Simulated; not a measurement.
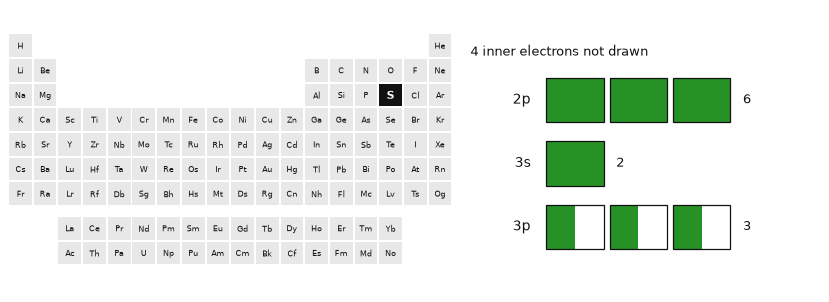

*Left, the place of sulfur in the periodic table; right, the outer shells as the input fills them: a box for each of the 2l + 1 orbitals, shaded by the share of the shell that is filled, with the electron count at the right.*

Atomic calculation, with input and output: S⁺

System: S⁺ (Z = 16, 15 electrons) in the configuration [Ne] 3s2 3p3 (high spin).
Method: non-relativistic Kohn-Sham, LDA (Slater exchange, Perdew-Wang correlation), spin-polarised, spherical densities, point nucleus (the in-house radial solver).

## Input
```
Z 16
configuration [Ne] 3s2 3p3
relativity non-relativistic
functional lda,pw
spin polarised
nucleus point
```

Energies in input and log are in hartree, lengths in bohr.

## The program's output
```
1s      1   1.0000         -88.22270167
2s      1   1.0000          -8.12663796
2p      1   3.0000          -6.18123690
3s      1   1.0000          -1.05011181
3p      1   3.0000          -0.65720415
1s      2   1.0000         -88.20407413
2s      2   1.0000          -8.10573797
2p      2   3.0000          -6.15530748
3s      2   1.0000          -0.93787809
3p      2   0.0000          -0.55377740
Etot -396.3505214907587
Ekin 395.55777366837003
Encl -938.429977849328
Eh 170.4259861373095
Exc -23.904303447110212
err 9.644709421037988e-10
it 13
```

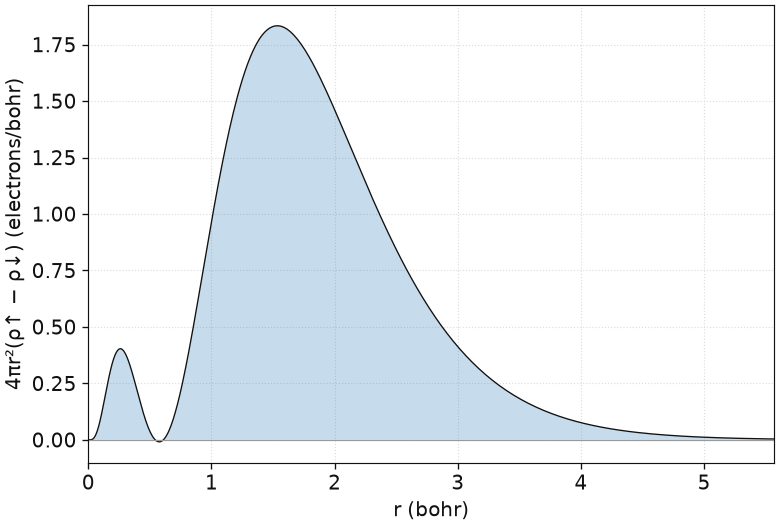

*The radial spin density.*

The curve integrates to 3 unpaired electrons, held by 3p (+3). Its largest value, 1.83 electrons/bohr, lies near r = 1.5 bohr. Regions of the opposite sign are negligible. At the nucleus the spin density is −0.132 bohr⁻³.

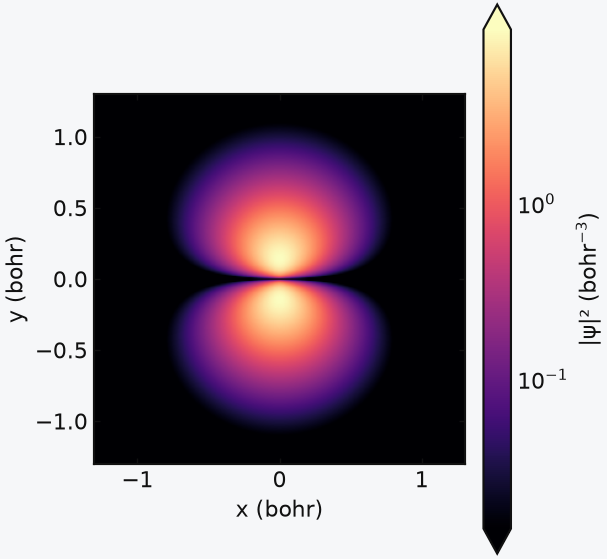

*The 2p(y) orbital of down spin. The radial function comes from the spherical calculation and is multiplied by a real spherical harmonic; the overall sign is chosen so that the largest lobe of P(r) is positive. In the xy plane through the nucleus, the colour gives |ψ|² on a logarithmic scale.*

It has the nodal plane xz and no radial node. The maximum of P² lies at 0.326 bohr, ⟨r⟩ = 0.443 bohr, 90 % of the charge lies within 0.739 bohr, and the eigenvalue is −167.5 eV, with 3 electrons in the shell for this spin.

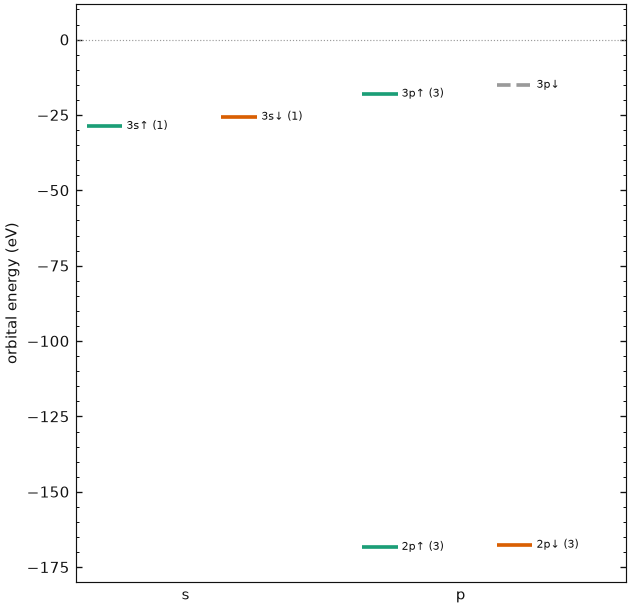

*The outer levels are drawn (occupations in brackets, up spins at the left of each column and down spins at the right, empty levels dashed).*

The highest occupied level is 3p up at −17.9 eV. The highest 3 occupied levels, from the top down, are 3p up (−17.9 eV), 3s down (−25.5 eV), 3s up (−28.6 eV). The lowest empty level drawn is 3p down at −15.1 eV. The largest exchange splitting (down less up) among the shells drawn in both spins is that of 3s, 3.05 eV.

## Key numbers

| quantity | value |
| --- | --- |
| outcome | converged |
| total energy | −396.350521 hartree |
| kinetic energy | 395.557774 hartree |
| electron–nucleus energy | −938.429978 hartree |
| Hartree energy | 170.425986 hartree |
| exchange–correlation energy | −23.904303 hartree |
| radius at density 0.001 e/bohr³ | 3.68 bohr |
| SCF iterations | 13 |
| hardware | 1 CPU thread, shared host |

The run behind this took 0.11 s of wall time on one thread (processor not recorded).
